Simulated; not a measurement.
CaI2 (2H monolayer), computed twice by G0W0.

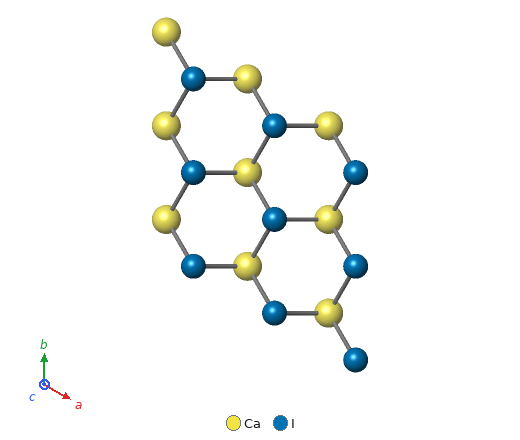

The structure (calcium yellow, iodine blue). 3×3×1 cells are drawn.

The cell holds 3 atoms: 1 Ca and 2 I. Its edges and angles: a = 4.377 Å, b = 4.377 Å, c = 31.000 Å, α = 90.0°, β = 90.0°, γ = 120.0°. Vacuum lies along c.

```xyz
3
Lattice="4.3769 0.0000 0.0000 -2.1884 3.7905 0.0000 0.0000 0.0000 31.0000" Properties=species:S:1:pos:R:3
Ca    0.0000    2.5270   15.5000
I     2.1884    1.2635   17.4456
I     2.1884    1.2635   13.5544
```

The structure was relaxed with PBE. The runs that relaxed it are not among those shown. Spin-orbit coupling is left out unless a run names it. PAW set soft_2, made with PBE.

The first (start PBE, 6×6×1 mesh, 683 empty bands, screening to 70 eV; 4 threads of Arm Neoverse V1, shared host) gave, on its mesh: starting gap 3.32 eV, G0W0 gap 5.98 eV, mean of 1 + 4πα/V (set by the cell height) 1.45, 14 min.

The second changes empty bands from 683 to 112 and screening cutoff (eV) from 70.0 to 21.0. What does it give?

It gave: starting gap 3.32 eV, G0W0 gap 5.74 eV, mean of 1 + 4πα/V (set by the cell height) 1.46, 43 s. The G0W0 gap moves by −0.24 eV, +0.0001 eV from the start and −0.24 eV from the correction. Σc changes by +0.54 eV at the valence top and +0.30 eV at the conduction bottom, and Σx − Vxc between them by −0.0001 eV.

Limits: not at the basis limit; coarse mesh for a sheet; no spin-orbit coupling.

[Paths, hosts, dates, memory and timing lines, banners, echoed tables and standing remarks are left out of the program output.]

[Logs are printed without paths, hosts, clocks, repeated set-up lines and the standing remarks that a program may print on its own settings, such as how far it seeks lower states.]

[Runs of the session that timed out or met a known fault of the program may be left out.]

[Cells called generated may have been cut or substituted from an entry of the Crystallography Open Database or the Materials Project.]

[Hosts, paths, dates, database ids (printed as entryN), source tags and the programs' standing remarks are cut or masked in the printed files.]
